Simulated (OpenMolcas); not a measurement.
**Run report: HF, excited-state calculation (part 1 of 4)**

The run: excited-state calculation of HF, SMILES F. Method and program: CASPT2/ANO-R1, sfX2C (OpenMolcas 26.06).

Some settings of this run were made unusual or wrong on purpose. The geometry comes from this level: PBE0-D4/def2-TZVP.

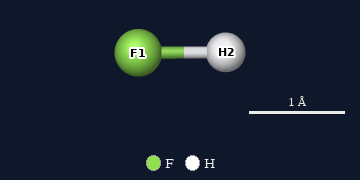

*The structure as given in the input (ball-and-stick view, seen at an oblique angle; atoms are numbered from 1 in the order of the input).*

Bond lengths as drawn: F–H 0.92 Å.

**The input**
```
&GATEWAY
 Coord
 2
 angstrom
 F       -0.390000       0.144600      -0.196400
 H        0.390000      -0.144600       0.196400
 Basis=ANO-R1
 Group=NoSym

&SEWARD

&RASSCF
 FileOrb=$CurrDir/step2.RasOrb
 Spin=1
 Nactel=10 0 0
 Inactive=0
 Ras2=10
 CIRoot=6 6 1
 OrbListing=Nothing

&CASPT2
 Multistate=all
 Shift=-0.5
```

Run on 1 thread of Intel Xeon (Granite Rapids), 64 GiB of memory available, shared host.

Launch command:
```bash
export MOLCAS_MEM=1860
pymolcas step15.inp > step15.log
```

**The program's output**
```
--- Start Module: gateway ---

                                              &GATEWAY

                       available to each process: 1.9 GB of memory, 1 thread

++    Symmetry information:
      ---------------------

                    Character Table for C1

                             E
                    a        1  x, y, xy, Rz, z, xz, Ry, yz, Rx, I
--

++    Basis set information:
      ----------------------

      Basis set label: F.ANO-R...3S2P1D.

      Electronic valence basis set:
      ------------------
      Associated Effective Charge   9.000000 au
      Associated Actual Charge      9.000000 au
      Nuclear Model: Finite nucleus - Gaussian distribution
        Gaussian exponent, Xi/bohr**(-2):  5.35469E+08

      Shell  nPrim  nBasis  Cartesian Spherical Contaminant
         s      13       3        X
         p       8       2        X
         d       4       1                 X

      Basis set label: H.ANO-R...2S1P.

      Electronic valence basis set:
      ------------------
      Associated Effective Charge   1.000000 au
      Associated Actual Charge      1.000000 au
      Nuclear Model: Finite nucleus - Gaussian distribution
        Gaussian exponent, Xi/bohr**(-2):  2.12482E+09

      Shell  nPrim  nBasis  Cartesian Spherical Contaminant
         s       7       2        X
         p       4       1        X
--

++    Molecular structure info:
      -------------------------

                    ************************************************
                    **** Cartesian Coordinates / bohr, angstrom ****
                    ************************************************

     Center  Label                x              y              z                     x              y              z
        1      F1              -0.736993       0.273254      -0.371142             -0.390000       0.144600      -0.196400
        2      H2               0.736993      -0.273254       0.371142              0.390000      -0.144600       0.196400
--

            Nuclear Potential Energy              5.17695231 au

--- Stop Module: gateway /rc=_RC_ALL_IS_WELL_ ---

--- Start Module: seward ---

                                              &SEWARD

                       available to each process: 1.9 GB of memory, 1 thread

               SEWARD will generate:
                  Multipole Moment integrals up to order  2
                  Kinetic Energy integrals
                  Nuclear Attraction integrals (finite nuclei - Gaussian type)
                  One-Electron Hamiltonian integrals
                  Velocity integrals
                  Relativistic X2C integrals
                  Orbital angular momentum around ( -0.6627   0.2457  -0.3337 )
                  Velocity quadrupole around ( -0.6627   0.2457  -0.3337 )
                  Atomic mean-field integrals
                  Two-Electron Repulsion integrals

                   Integrals are discarded if absolute value <: 1.00E-14
                   Integral cutoff threshold is set to       <: 1.00E-16

            Nuclear Potential Energy              5.17695231 au

      Basis set specifications :
      Symmetry species         a
      Basis functions           19

--- Stop Module: seward /rc=_RC_ALL_IS_WELL_ ---

--- Start Module: rasscf ---

                                              &RASSCF

                       available to each process: 1.9 GB of memory, 1 thread

      Header of the ONEINT file:
      --------------------------

      OrdInt status: non-squared

      Cartesian coordinates in angstrom:
      -----------------------------------------------------
      No.  Label        X            Y            Z
      -----------------------------------------------------
       1   F1        -0.39000000   0.14460000  -0.19640000
       2   H2         0.39000000  -0.14460000   0.19640000
      -----------------------------------------------------
      Nuclear repulsion energy =    5.17695231

++    Wave function specifications:
      -----------------------------

      Number of closed shell electrons           0
      Number of electrons in active shells      10
      Max number of holes in RAS1 space          0
      Max nr of electrons in RAS3 space          0
      Number of inactive orbitals                0
      Number of active orbitals                 10
      Number of secondary orbitals               9
      Spin quantum number                      0.0
      State symmetry                             1
--

++    Orbital specifications:
      -----------------------

      Symmetry species                           1
                                                 a
      Frozen orbitals                            0
      Inactive orbitals                          0
      Active orbitals                           10
      RAS1 orbitals                              0
      RAS2 orbitals                             10
      RAS3 orbitals                              0
      Secondary orbitals                         9
      Deleted orbitals                           0
      Number of basis functions                 19
--

++    CI expansion specifications:
      ----------------------------

      Number of CSFs                         19404
      Number of spin combinations            31878
      Number of determinants                 63504
      Number of root(s) required                 6
      Root chosen for geometry opt.              6
      CI roots used                              1     2     3     4     5     6
      weights                                0.167 0.167 0.167 0.167 0.167 0.167
      highest root included in the CI            6
      max. size of the explicit Hamiltonian    200
--

++    Optimization specifications:
      ----------------------------

      RASSCF algorithm: Conventional
      Maximum number of macro iterations       200
      Maximum number of SX iterations          100
      Threshold for RASSCF energy            1.000E-08
      Threshold for max MO rotation          1.000E-01
      Threshold for max BLB element          1.000E-04
      Level shift parameter                  5.000E-01
      Make Quasi-Newton update
--

      The MO-coefficients are taken from the file:
      step2.RasOrb
      Title: RASSCF average (pseudo-natural) orbitals

      Total molecular charge    0.00

      ************************************************************************************************************************
      *                                            Wave function control section                                             *
      ************************************************************************************************************************

                                         RASSCF iterations: Energy and convergence statistics
                                         ----------------------------------------------------

          iter iter root      energy       change     param      element    value   shift minimum  type update hh:mm:ss
 Nr of preliminary CI iterations:   5
        1   1    4    0   -99.82556888    0.00E+00   5.95E-05    2  14 1  5.34E-05   0.00   0.00    SX    NO    0:00:01
        2   1    3    0   -99.82556888   -3.13E-09  -1.43E-05    7  13 1 -5.91E-06   0.00   0.00    SX    NO    0:00:00
        3   1    3    0   -99.82556888   -1.45E-10  -3.89E-06    7  13 1 -1.66E-06   0.00   0.00    SX    NO    0:00:00
        4   5    4    0   -99.82556954   -6.53E-07* -2.80E-05    2  14 1 -5.08E-05   0.00   0.00    SX    NO    0:00:00
        5   1    3    0   -99.82556954   -1.77E-09   7.93E-06    2  14 1 -4.70E-06   0.00   1.14    QN   YES    0:00:00
      Convergence after  5 iterations
        6   1    3    0   -99.82556954   -5.01E-11   7.93E-06    2  14 1  6.21E-07   0.00   1.14    QN   YES    0:00:00

      ************************************************************************************************************************
                                                      Wave function printout:
                       occupation of active orbitals, and spin coupling of open shells (u,d: Spin up or down)
      ************************************************************************************************************************

      Note: transformation to natural orbitals
      has been made, which may change the order of the CSFs.

      printout of CI-coefficients larger than  0.05 for root  1
      energy=    -100.242037
      conf/sym  1111111111     Coeff  Weight
             1  2222200000  -0.96888 0.93874
             5  2222u000d0  -0.06753 0.00456
             6  2222u0000d   0.05571 0.00310
            10  222u2000d0   0.05571 0.00310
            11  222u20000d   0.06753 0.00456
            12  22u22d0000  -0.09197 0.00846
            13  22u220d000  -0.08465 0.00717
            14  22u2200d00   0.06349 0.00403
            17  2u222d0000   0.05347 0.00286

      printout of CI-coefficients larger than  0.05 for root  2
      energy=     -99.855639
      conf/sym  1111111111     Coeff  Weight
             2  2222ud0000  -0.61988 0.38425
             7  222u2d0000  -0.76706 0.58837
             8  222u20d000  -0.05605 0.00314

      printout of CI-coefficients larger than  0.05 for root  3
      energy=     -99.855639
      conf/sym  1111111111     Coeff  Weight
             2  2222ud0000   0.76706 0.58837
             3  2222u0d000   0.05605 0.00314
             7  222u2d0000  -0.61988 0.38425

      printout of CI-coefficients larger than  0.05 for root  4
      energy=     -99.696028
      conf/sym  1111111111     Coeff  Weight
             1  2222200000  -0.07713 0.00595
            12  22u22d0000   0.98181 0.96395

      printout of CI-coefficients larger than  0.05 for root  5
      energy=     -99.652037
      conf/sym  1111111111     Coeff  Weight
             2  2222ud0000   0.05516 0.00304
             3  2222u0d000  -0.76846 0.59052
             8  222u20d000   0.61655 0.38013

      printout of CI-coefficients larger than  0.05 for root  6
      energy=     -99.652037
      conf/sym  1111111111     Coeff  Weight
             3  2222u0d000  -0.61655 0.38013
             7  222u2d0000   0.05516 0.00304
             8  222u20d000  -0.76846 0.59052

      Natural orbitals and occupation numbers for root  1
      sym 1:   1.999984   1.996537   1.977121   1.984229   1.984229   0.000245   0.003087   0.023460   0.015555   0.015555

      Natural orbitals and occupation numbers for root  2
      sym 1:   1.999985   1.997777   1.984134   0.995658   1.987310   1.000374   0.001780   0.015031   0.012581   0.005369

      Natural orbitals and occupation numbers for root  3
      sym 1:   1.999985   1.997777   1.984134   1.987310   0.995658   1.000374   0.001780   0.015031   0.005369   0.012581

      Natural orbitals and occupation numbers for root  4
      sym 1:   1.999983   1.994014   1.133862   1.984719   1.984719   0.862585   0.001326   0.008708   0.015042   0.015042

      Natural orbitals and occupation numbers for root  5
      sym 1:   1.999986   1.997484   1.981184   1.987256   0.995901   0.001701   0.999407   0.019379   0.005228   0.012473

      Natural orbitals and occupation numbers for root  6
      sym 1:   1.999986   1.997484   1.981184   0.995901   1.987256   0.001701   0.999407   0.019379   0.012473   0.005228

      ************************************************************************************************************************
      *                                                    Final results                                                     *
      ************************************************************************************************************************

++    Final optimization conditions:
      ------------------------------

      Average CI energy                             -99.82556954
      RASSCF energy for state  6                    -99.65203659
      Super-CI energy                                -0.00000000
      RASSCF energy change                            0.00000000
      Max change in MO coefficients              -1.521E-05
      Max non-diagonal density matrix element     7.929E-06
      Maximum BLB matrix element                  6.209E-07
      (orbital pair   2,  14 in symmetry   1)
      Norm of electronic gradient            1.278E-01
--

      Final state energy(ies):
      ------------------------

::    RASSCF root number  1 Total energy:   -100.24203699
::    RASSCF root number  2 Total energy:    -99.85563941
::    RASSCF root number  3 Total energy:    -99.85563941
::    RASSCF root number  4 Total energy:    -99.69602823
::    RASSCF root number  5 Total energy:    -99.65203659
::    RASSCF root number  6 Total energy:    -99.65203659
      Von Neumann Entropy (Root   1) =  0.24180

      Mulliken population analysis for root number:  1
      -----------------------------------------------

++    Molecular charges:
      ------------------

      Mulliken charges per centre
      ---------------------------

                F1      H2
      Total    9.3225  0.6775

      N-E     -0.3225  0.3225

      Total electronic charge=   10.000000

      Total            charge=   -0.000000
--

      Expectation values of various properties for root number:  1
      -----------------------------------------------------------

++    Molecular properties:
      ---------------------

      Charge (e):
                      =   -0.0000
      Dipole Moment (debye):
      Origin of the operator (angstrom)=   -0.3507    0.1300   -0.1766
                   X=  1.5714E+00               Y= -5.8262E-01               Z=  7.9133E-01           Total=  1.8534E+00
      Quadrupole Moment (debye*angstrom):
      Origin of the operator (angstrom)=   -0.3507    0.1300   -0.1766
                  XX= -3.9647E+00              XY= -6.0482E-01              XZ=  8.2148E-01              YY= -5.3717E+00
                  YZ= -3.0458E-01              ZZ= -5.1822E+00
      In traceless form (debye*angstrom)
                  XX=  1.3123E+00              XY= -9.0723E-01              XZ=  1.2322E+00              YY= -7.9823E-01
                  YZ= -4.5687E-01              ZZ= -5.1406E-01
--

      LoProp population analysis for root number:  1
      -----------------------------------------------

++    LoProp analysis:
      ----------------

++    Static properties:
      ------------------

      LoProp Charges per center

                   F1       H2
      Nuclear      9.0000   1.0000
      Electronic  -9.5195  -0.4805

      Total       -0.5195   0.5195
--

      Natural Bond Order analysis for root number:  1

++    Natural Bond Order analysis
      ---------------------------
      Based on LoProp computed density
      -------------------------------------------------------------------------------------
      Atom A       Atom B       Bond Order
      -------------------------------------------------------------------------------------
      NBO located      0.999 non-bonded electrons on atom F1
      The remaining    4.311 electrons are to be considered as diffuse
--

--

      Von Neumann Entropy (Root   2) =  1.15399

      Mulliken population analysis for root number:  2
      -----------------------------------------------

++    Molecular charges:
      ------------------

      Mulliken charges per centre
      ---------------------------

                F1      H2
      Total    8.5083  1.4917

      N-E      0.4917 -0.4917

      Total electronic charge=   10.000000

      Total            charge=   -0.000000
--

      Expectation values of various properties for root number:  2
      -----------------------------------------------------------

++    Molecular properties:
      ---------------------

      Charge (e):
                      =   -0.0000
      Dipole Moment (debye):
      Origin of the operator (angstrom)=   -0.3507    0.1300   -0.1766
                   X= -2.2268E+00               Y=  8.2565E-01               Z= -1.1214E+00           Total=  2.6264E+00
      Quadrupole Moment (debye*angstrom):
      Origin of the operator (angstrom)=   -0.3507    0.1300   -0.1766
                  XX= -1.0806E+01              XY=  6.4506E-01              XZ= -1.2315E+00              YY= -9.0822E+00
                  YZ=  6.2078E-01              ZZ= -8.7626E+00
      In traceless form (debye*angstrom)
                  XX= -1.8834E+00              XY=  9.6760E-01              XZ= -1.8473E+00              YY=  7.0199E-01
                  YZ=  9.3117E-01              ZZ=  1.1814E+00
--

      LoProp population analysis for root number:  2
      -----------------------------------------------

++    LoProp analysis:
      ----------------

++    Static properties:
      ------------------

      LoProp Charges per center

                   F1       H2
      Nuclear      9.0000   1.0000
      Electronic  -8.8017  -1.1983

      Total        0.1983  -0.1983
--

      Natural Bond Order analysis for root number:  2
```

The OpenMolcas run behind this (2 atoms in its input) needed 60 s (wall time) on one thread of Intel Xeon 6975P-C (Granite Rapids). The machine was shared, so the time is rough.
